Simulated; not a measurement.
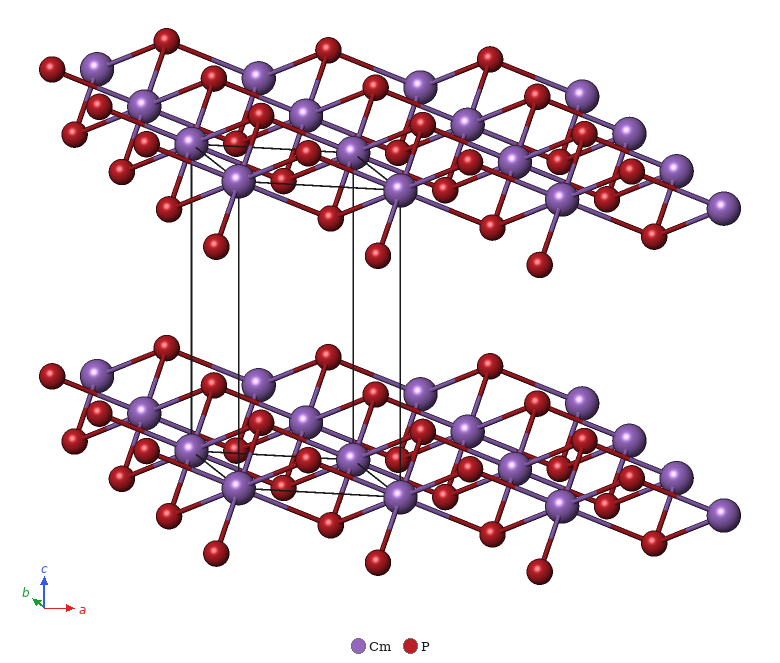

CmP₂ (space group P-3m1, No. 164): the input geometry of an electronic-structure calculation (not necessarily at equilibrium); the starting structure was generated, so it need not be a known form of this composition.

Bonds are taken as Cm–P below 3 Å. The graph is simplified in the usual way: terminal and isolated atoms are pruned, two-connected atoms become edges.

> What kind of net remains, and which atoms are its nodes?

A binodal (3,6)-connected, two-periodic (layers) net: P is a 3-connected node; Cm is a 6-connected node, in the ratio 2:1.

> Name the underlying net.

It is the kgd net, known from the layers of CdI2 (1T type).

> How do the layers lie?

The layers lie parallel to (001).

> Give the point symbol of each node (shortest cycle at each angle).

P: 4^3; Cm: 4^6.6^6.8^3.

> Give the first ten terms of the coordination sequence (nodes one, two, three … edges away).

P: 3, 12, 9, 24, 15, 36, 21, 48, 27, 60; Cm: 6, 6, 18, 12, 30, 18, 42, 24, 54, 30.

The simplified net, drawn on the atoms' positions. Nodes are coloured by element. One layer is drawn. Edges to nodes outside the piece are drawn as stubs.

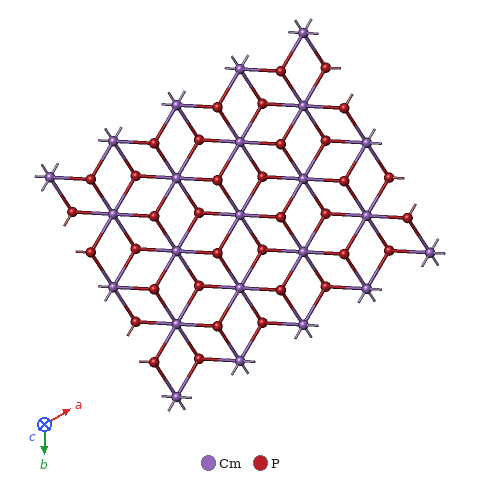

A run of the calculation behind this (3 atoms in its input, 2 SCF iterations) took 11 s on 4 threads (processor not recorded). The program was a development build.
